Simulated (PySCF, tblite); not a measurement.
# BeCuCl3, a complex of two parts: infrared bands, interaction energy, NMR shifts, spin-spin couplings and electronic excitations

Aim: the infrared bands, interaction energy, NMR shifts, spin-spin couplings and electronic excitations of `[Cl][Be][Cl]` with `[Cl][Cu]`.

Programs: tblite 0.8.0 and PySCF 2.14.0. All values are calculated, for the isolated system unless a continuum is named. Atoms count from 0, parts from 1.

### Step 1. Starting point

5 atoms, charge 0, multiplicity 1; geometry: rigid parts in contact. Parts: 1 = atoms 0–2, `[Cl][Be][Cl]`, charge 0; 2 = atoms 3–4, `[Cl][Cu]`, charge 0.

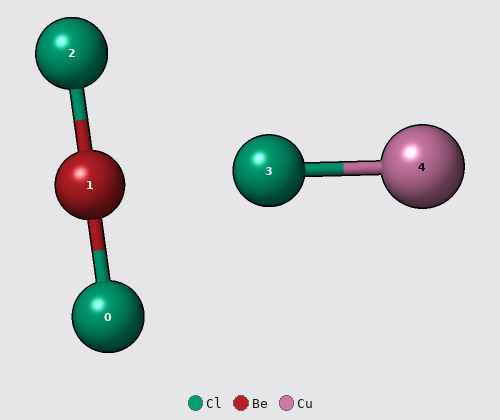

The starting geometry (chlorine teal, beryllium red, copper pink), atoms numbered.

### Step 2. Bringing the parts together with GFN2-xTB

What the job is given:

```
{"job": {"kind": "dock", "xc": "GFN2-xTB", "basis": "xTB"}, "charge": 0, "multiplicity": 1, "parts": [{"atoms": "0-2", "charge": 0, "multiplicity": 1}, {"atoms": "3-4", "charge": 0, "multiplicity": 1}]}
Cl    -1.490207     0.683048     0.648853
Be    -0.000093    -0.000183    -0.000119
Cl     1.490300    -0.682865    -0.648734
Cl     0.582895     2.240861    -0.628654
Cu     0.988058     4.188798    -1.122090
```

With the program's defaults for keys left out, this is: GFN2-xTB search for minima from random contacts, gas phase.

Command:

```console
$ OMP_NUM_THREADS=1 python cluster_run.py task.json out
```

This one command runs all jobs of the session in turn.

Log:

```text
step      E/eV     max force
  0    -498.83157    1.371
  1    -498.88481    1.116
  2    -499.05243    0.792
  3    -499.08748    0.717
  4    -499.15893    0.879
  5    -499.20739    0.832
  6    -499.26323    0.496
  7    -499.28440    0.557
  8    -499.29813    0.499
  9    -499.31451    0.135
 10    -499.31573    0.060
 11    -499.31590    0.046
 12    -499.31606    0.049
 13    -499.31643    0.050
 14    -499.31705    0.074
 15    -499.31780    0.091
 16    -499.31838    0.077
 17    -499.31876    0.091
 18    -499.31917    0.102
 19    -499.32001    0.119
 20    -499.32234    0.253
 21    -499.32910    0.597
 22    -499.33413    0.720
 23    -499.35495    0.659
 24    -499.37859    0.405
 25    -499.38264    0.809
 26    -499.40688    0.317
 27    -499.41339    0.396
 28    -499.44491    0.667
 29    -499.48218    1.015
 30    -499.45244    0.659
 31    -499.42942    0.482
 32    -499.45317    0.663
 33    -499.48471    0.968
 34    -499.45690    0.651
 35    -499.43723    0.510
 36    -499.45671    0.667
 37    -499.48459    0.959
 38    -499.45889    0.656
 39    -499.44176    0.505
 40    -499.45900    0.664
 41    -499.48414    0.955
 42    -499.46018    0.659
 43    -499.44441    0.501
 44    -499.46042    0.663
 45    -499.48389    0.953
 46    -499.46116    0.661
 47    -499.44615    0.501
 48    -499.46143    0.663
 49    -499.48384    0.951
 50    -499.46195    0.663
 51    -499.44744    0.502
 52    -499.46222    0.663
 53    -499.48388    0.949
 54    -499.46263    0.664
 55    -499.44848    0.504
 56    -499.46288    0.665
 57    -499.48397    0.948
 58    -499.46322    0.665
 59    -499.44937    0.506
 60    -499.46345    0.666
 61    -499.48408    0.947
 62    -499.46375    0.666
 63    -499.45015    0.507
 64    -499.46395    0.667
 65    -499.48416    0.946
 66    -499.46418    0.668
 67    -499.45073    0.510
 68    -499.46432    0.670
 69    -499.48417    0.946
 70    -499.46453    0.670
 71    -499.45129    0.512
 72    -499.46466    0.671
 73    -499.48421    0.946
 74    -499.46487    0.672
 75    -499.45184    0.513
 76    -499.46500    0.673
 77    -499.48424    0.946
 78    -499.46517    0.673
 79    -499.45227    0.514
 80    -499.46529    0.673
 81    -499.48432    0.944
 82    -499.46545    0.672
 83    -499.45269    0.514
 84    -499.46553    0.673
 85    -499.48430    0.943
 86    -499.46565    0.674
 87    -499.45302    0.516
 88    -499.46570    0.675
 89    -499.48417    0.945
 90    -499.46580    0.677
 91    -499.45334    0.519
 92    -499.46588    0.678
 93    -499.48425    0.942
 94    -499.46595    0.684
 95    -499.45383    0.509
 96    -499.46597    0.665
 97    -499.48374    0.935
 98    -499.46604    0.676
 99    -499.45406    0.520
100    -499.46617    0.676
101    -499.48397    0.937
102    -499.46638    0.673
103    -499.45448    0.514
104    -499.46659    0.668
105    -499.48451    0.929
106    -499.46682    0.667
107    -499.45494    0.511
108    -499.46712    0.664
109    -499.48526    0.923
110    -499.46740    0.664
111    -499.45550    0.509
112    -499.46778    0.662
113    -499.48614    0.920
114    -499.46813    0.661
115    -499.45619    0.508
116    -499.46856    0.660
117    -499.48709    0.917
118    -499.46895    0.660
119    -499.45698    0.507
120    -499.46942    0.659
121    -499.48803    0.916
122    -499.46984    0.659
123    -499.45783    0.506
124    -499.47032    0.659
125    -499.48893    0.916
126    -499.47074    0.659
127    -499.45867    0.506
128    -499.47119    0.660
129    -499.48970    0.917
130    -499.47157    0.661
131    -499.45944    0.507
132    -499.47198    0.662
133    -499.49043    0.918
134    -499.47232    0.662
135    -499.46012    0.507
136    -499.47269    0.664
137    -499.49109    0.920
138    -499.47299    0.664
139    -499.46072    0.507
140    -499.47331    0.666
141    -499.49166    0.921
142    -499.47357    0.666
143    -499.46125    0.507
144    -499.47384    0.667
145    -499.49211    0.922
146    -499.47406    0.667
147    -499.46172    0.506
148    -499.47429    0.668
149    -499.49244    0.924
150    -499.47448    0.668
151    -499.46212    0.506
152    -499.47467    0.669
153    -499.49274    0.924
154    -499.47485    0.669
155    -499.46252    0.504
156    -499.47507    0.667
157    -499.49314    0.920
158    -499.47525    0.666
159    -499.46290    0.502
160    -499.47544    0.666
161    -499.49346    0.918
162    -499.47562    0.665
163    -499.46330    0.500
164    -499.47582    0.663
165    -499.49381    0.915
166    -499.47601    0.662
167    -499.46371    0.496
168    -499.47622    0.660
169    -499.49417    0.911
170    -499.47641    0.658
171    -499.46408    0.491
172    -499.47662    0.656
173    -499.49456    0.906
174    -499.47680    0.654
175    -499.46441    0.488
176    -499.47699    0.651
177    -499.49494    0.901
178    -499.47715    0.650
179    -499.46470    0.485
180    -499.47733    0.647
181    -499.49531    0.896
182    -499.47748    0.647
183    -499.46498    0.484
184    -499.47765    0.644
185    -499.49568    0.892
186    -499.47779    0.644
187    -499.46525    0.483
188    -499.47797    0.642
189    -499.49608    0.889
190    -499.47812    0.642
191    -499.46553    0.482
192    -499.47831    0.641
193    -499.49652    0.887
194    -499.47846    0.640
195    -499.46582    0.482
196    -499.47868    0.640
197    -499.49704    0.886
198    -499.47885    0.640
199    -499.46614    0.482
200    -499.47909    0.640
201    -499.47909    0.640
202    -499.54860    0.631
203    -499.61837    0.661
204    -499.68813    0.737
205    -499.78544    0.798
206    -499.89122    0.889
207    -499.98545    1.012
208    -500.06391    1.089
209    -500.12407    1.506
210    -500.19880    1.381
211    -500.27845    1.179
212    -500.32841    0.890
213    -500.36270    0.873
214    -500.39555    0.886
215    -500.41494    0.778
216    -500.44725    0.714
217    -500.47229    0.626
218    -500.50133    0.396
219    -500.51537    0.257
220    -500.51322    0.333
221    -500.52485    0.120
222    -500.52536    0.030
223    -500.52553    0.014

distinct minima (kcal/mol above the lowest): 0.00 10.34
binding energy -44.007 kcal/mol
```

Step by step: (the energy doesn't fall at every step)

| step | energy from step 0 (eV) | largest force (eV/Å) |
| --- | --- | --- |
| 0 | 0.0000 | 1.3715 |
| 9 | -0.4829 | 0.1347 |
| 18 | -0.4876 | 0.1018 |
| 27 | -0.5818 | 0.3962 |
| 36 | -0.6251 | 0.6671 |
| 45 | -0.6523 | 0.9534 |
| 54 | -0.6311 | 0.6639 |
| 63 | -0.6186 | 0.5074 |
| 72 | -0.6331 | 0.6713 |
| 81 | -0.6528 | 0.9434 |
| 90 | -0.6342 | 0.6766 |
| 99 | -0.6225 | 0.5201 |
| 108 | -0.6356 | 0.6644 |
| 117 | -0.6555 | 0.9176 |
| 126 | -0.6392 | 0.6590 |
| 135 | -0.6286 | 0.5076 |
| 144 | -0.6423 | 0.6665 |
| 153 | -0.6612 | 0.9240 |
| 162 | -0.6440 | 0.6653 |
| 171 | -0.6325 | 0.4910 |
| 180 | -0.6458 | 0.6470 |
| 189 | -0.6645 | 0.8889 |
| 198 | -0.6473 | 0.6405 |
| 207 | -1.1539 | 1.0122 |
| 216 | -1.6157 | 0.7146 |
| 223 | -1.6940 | 0.0144 |

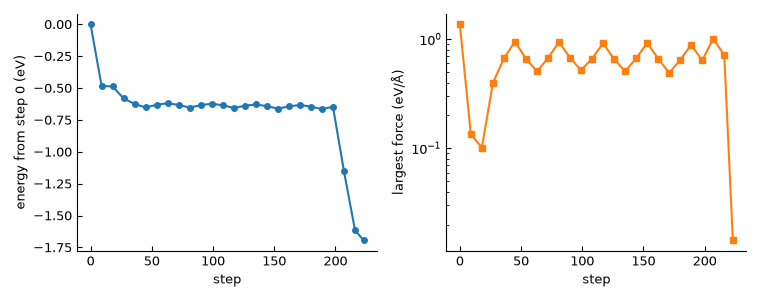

Energy and force, step by step.

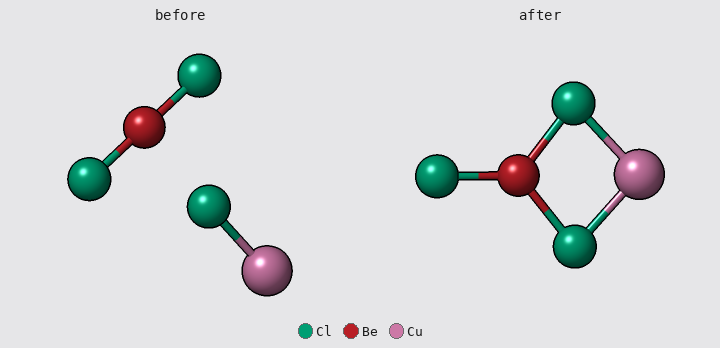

The geometry before (left) and after (right).

Close pairs (by a distance rule), those that changed most:

| bond | before (Å) | after (Å) | change (Å) |
| --- | --- | --- | --- |
| Cl0–Cu4 | 4.644 | 2.130 | -2.514 |
| Be1–Cl3 | 2.399 | 1.996 | -0.404 |
| Cl0–Be1 | 1.763 | 1.994 | +0.231 |
| Cl3–Cu4 | 2.050 | 2.128 | +0.078 |
| Be1–Cl2 | 1.763 | 1.795 | +0.033 |

Bonds that formed: Cl0–Cu4, Be1–Cl3.

Contacts between the parts in the structure taken on (a selection, picked against the atoms' radii; other short pairs can be missing):

| atoms | distance (Å) | kind (by distance and angle) | angle (°) |
| --- | --- | --- | --- |
| Be1···Cl3 | 2.00 | bonding distance | – |
| Cl0···Cu4 | 2.13 | bonding distance | – |

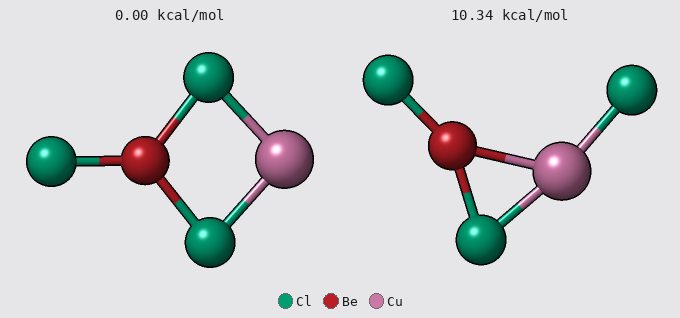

The minima found from 4 starts, with xTB energies counted from the lowest.

### Step 3. Harmonic vibrations: GFN2-xTB

What the job is given:

```
{"job": {"kind": "ir", "xc": "GFN2-xTB", "basis": "xTB"}, "charge": 0, "multiplicity": 1, "parts": [{"atoms": "0-2", "charge": 0, "multiplicity": 1}, {"atoms": "3-4", "charge": 0, "multiplicity": 1}]}
Cl    -1.073039     1.043794     0.546228
Be     0.495729     0.714827    -0.639710
Cl     0.993603    -0.824467    -1.418458
Cl     1.383301     2.498113    -0.760767
Cu    -0.239783     3.003872     0.519493
```

Method: GFN2-xTB harmonic vibrations, gas phase.

Log:

```text
mode    cm-1     km/mol
  1      52.8      2.18
  2     129.1      2.67
  3     131.2      2.13
  4     261.1      4.22
  5     277.7     32.18
  6     284.5      9.89
  7     305.1      3.21
  8     433.9    150.98
  9     773.5    219.97
```

The strongest bands and the atoms that carry them:

| cm⁻¹ | km/mol | atoms |
| --- | --- | --- |
| 261 | 4.2 | Cu4 36 %, Cl0 33 %, Cl3 31 % |
| 278 | 32.2 | Be1 90 % |
| 284 | 9.9 | Cl2 38 %, Cl3 29 %, Cl0 29 % |
| 305 | 3.2 | Cl3 40 %, Cl0 38 %, Cu4 22 % |
| 434 | 151.0 | Be1 86 % |
| 774 | 220.0 | Be1 86 %, Cl2 13 % |

Strongest bands of the parts alone (cm⁻¹, km/mol): part 1: 213 (35), 213 (35), 1028 (366); part 2: 318 (15).

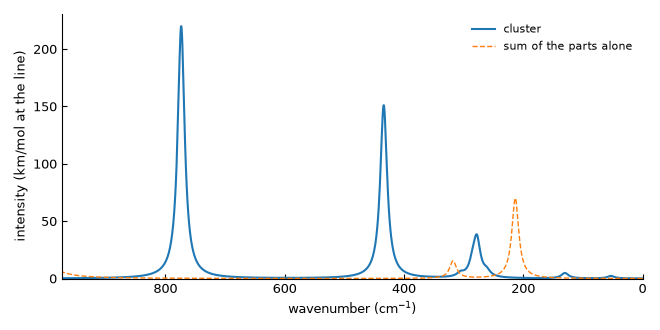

Infrared spectrum, unscaled, lines 14 cm⁻¹ wide, with the parts alone dashed.

On forming the cluster at 298.15 K and 1 atm (harmonic, kcal/mol): zero-point energy +0.71, all enthalpy terms beyond the electronic energy +0.49, −TΔS +9.46.

### Step 4. Optimising the geometry at PBE0-D3(BJ)/def2-SVPD

What the job is given:

```
{"job": {"xc": "PBE0", "basis": "def2-SVPD", "d3": "d3bj", "grid": 2, "kind": "geom"}, "charge": 0, "multiplicity": 1, "parts": [{"atoms": "0-2", "charge": 0, "multiplicity": 1}, {"atoms": "3-4", "charge": 0, "multiplicity": 1}]}
Cl    -1.073039     1.043794     0.546228
Be     0.495729     0.714827    -0.639710
Cl     0.993603    -0.824467    -1.418458
Cl     1.383301     2.498113    -0.760767
Cu    -0.239783     3.003872     0.519493
```

Log:

```text
step   0  E = -3034.71400112  max force = 0.030112
step   1  E = -3034.72213868  max force = 0.010280
step   2  E = -3034.72311540  max force = 0.006373
step   3  E = -3034.72363075  max force = 0.001591
step   4  E = -3034.72365692  max force = 0.001259
step   5  E = -3034.72367841  max force = 0.000502
step   6  E = -3034.72368200  max force = 0.000317
optimisation converged
```

Wall time 57 s (1 thread of Arm Neoverse V1, shared host); peak memory 0.58 GiB.

Step by step:

| step | energy from step 0 (eV) | largest force component (eV/Å) |
| --- | --- | --- |
| 0 | 0.0000 | 1.5484 |
| 1 | -0.2214 | 0.5286 |
| 2 | -0.2480 | 0.3277 |
| 3 | -0.2620 | 0.0818 |
| 4 | -0.2627 | 0.0647 |
| 5 | -0.2633 | 0.0258 |
| 6 | -0.2634 | 0.0163 |

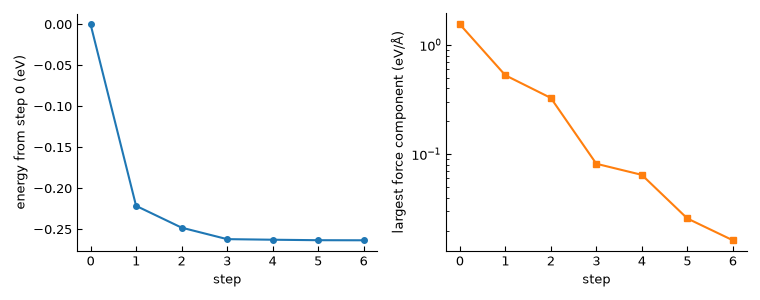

Energy and force, step by step.

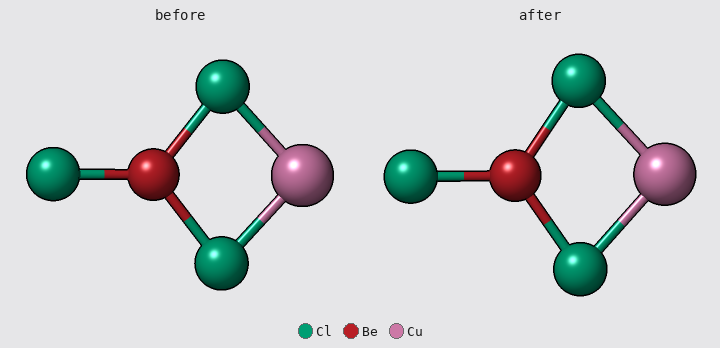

Before and after, at one scale.

Close pairs (by a distance rule), those that changed most:

| bond | before (Å) | after (Å) | change (Å) |
| --- | --- | --- | --- |
| Cl3–Cu4 | 2.128 | 2.264 | +0.136 |
| Cl0–Cu4 | 2.130 | 2.265 | +0.135 |
| Be1–Cl2 | 1.795 | 1.867 | +0.072 |
| Cl0–Be1 | 1.994 | 2.031 | +0.037 |
| Be1–Cl3 | 1.996 | 2.030 | +0.035 |

The final coordinates are the input of the step that follows.

| at the end point | value |
| --- | --- |
| point group (found at 0.08 Å tolerance) | C2v |
| rotational constants (GHz, main isotopes) | 2.581, 1.065, 0.754 |
| dipole moment (D) | 6.22 |

Contacts at the end point (a selection, picked against the atoms' radii; other short pairs can be missing):

| atoms | distance (Å) | kind (by distance and angle) | angle (°) |
| --- | --- | --- | --- |
| Be1···Cl3 | 2.03 | bonding distance | – |
| Cl0···Cu4 | 2.27 | bonding distance | – |

Against the parts relaxed at this level the binding energy is -42.73 kcal/mol, without counterpoise.

[end of part 1 of 4]
